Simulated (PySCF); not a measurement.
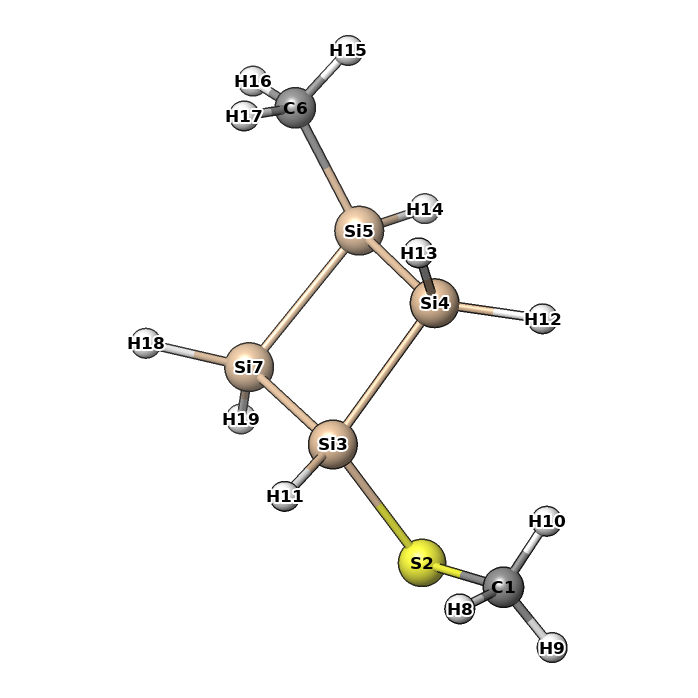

Computed geometry: GFN2-xTB optimisation. No frequency run is at hand to confirm it as a minimum. Electric field gradients from the ground-state density, PBE0/pcSseg-1 (PySCF 2.14.0), non-relativistic apart from any core potentials.

Give the largest field-gradient component, the quadrupole coupling constant and the asymmetry for 33S at S2 (Q = −67.81 mb), 2H at H8 (Q = 2.86 mb), 2H at H9 (Q = 2.86 mb).

| atom | V_zz (a.u.) | e²qQ/h (MHz) | η |
| --- | --- | --- | --- |
| S2 | −2.394 | 38.1 | 0.78 |
| H8 | 0.313 | 0.210 | 0.03 |
| H9 | 0.318 | 0.213 | 0.04 |

The geometry is semi-empirical. Around Si such bond lengths and angles can be off by a tenth of an ångström or more and by several degrees, and values that hang on the shape move with them.

Cost: the PBE0/pcSseg-1 NMR shielding run behind this (19 atoms in its input) took 79 s on one thread of Arm Neoverse N1, with a peak memory of 0.99 GiB. The host was shared, so the time is rough.
